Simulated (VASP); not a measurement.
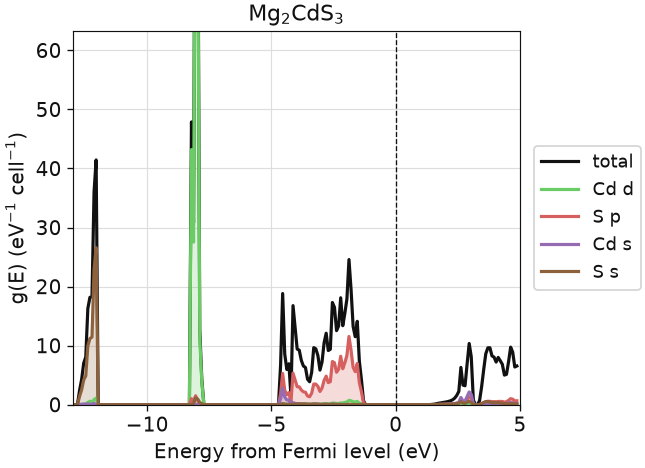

Density of states. Energies are counted from the Fermi level. The partial curves are projected inside the PAW spheres; the rest of the total lies in parts that aren't drawn and between the spheres.

System: Mg2CdS3, space group Cmc2_1, 12 atoms in the primitive cell.

```
Mg Cd S
1.0
     6.14040   -3.54478    0.00000
     6.14040    3.54478    0.00000
     0.00000    0.00000    6.62198
Mg Cd S
4 2 6
Direct
  0.49743 0.16634 0.99857
  0.50257 0.83366 0.49856
  0.16634 0.49743 0.49856
  0.83366 0.50257 0.99857
  0.17023 0.82977 0.99796
  0.82977 0.17023 0.49796
  0.17700 0.82300 0.38709
  0.48876 0.16682 0.37145
  0.51124 0.83318 0.87145
  0.82300 0.17700 0.88709
  0.16682 0.48876 0.87145
  0.83318 0.51124 0.37145
```

VASP; PBE, VASP PAW PBE potentials, release 64 (Mg, Cd, S), no spin polarisation, no spin-orbit coupling, 4×4×4 k mesh in the self-consistent step, 520 eV cutoff, Gaussian smearing of 0.03 eV.

Question: Is there a gap at the Fermi level, and how wide?

Answer: There is a gap; over the k points computed it is 2.56 eV.

Question: Which states form the top of the valence band?

Answer: By projected weight, the top eV of the valence band is S p (87 %).

The density of states was taken on a 6×6×6 mesh with the tetrahedron method. LDA, GGA and most meta-GGA functionals understate gaps. The cell was built by a generator and needn't be a form met in nature.

Run time: the VASP run behind this (12 atoms in its input) took 3 min of wall time on 4 MPI ranks of Intel Xeon Platinum 8559C (Emerald Rapids). Command: `mpirun -np 4 vasp_std > vasp.out`. The host was shared with other jobs, which can slow a run.
